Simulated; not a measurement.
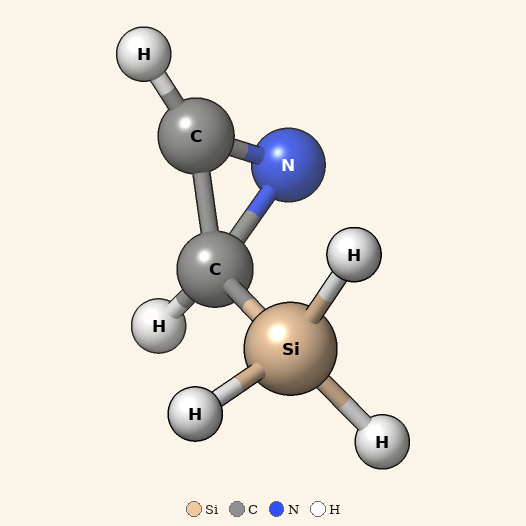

The computed structure is the end point of a PBE0-D4/def2-TZVP optimisation. No frequency run is at hand to confirm it as a minimum. Level of theory: RKS PBE0-D4/def2-TZVPP.

Predict the main results.

The species is C₂H₅NSi.
- HOMO energy (Kohn–Sham orbital): −8.02 eV
- LUMO energy (Kohn–Sham orbital): −0.83 eV
- HOMO–LUMO gap: 7.19 eV
- dispersion correction: −13.6 kJ/mol

The PBE0-D4/def2-TZVPP run behind this (9 atoms in its input) needed 2.9 s of wall time on 2 threads of Arm Neoverse V2. The host was shared with other jobs. The program was a development build.
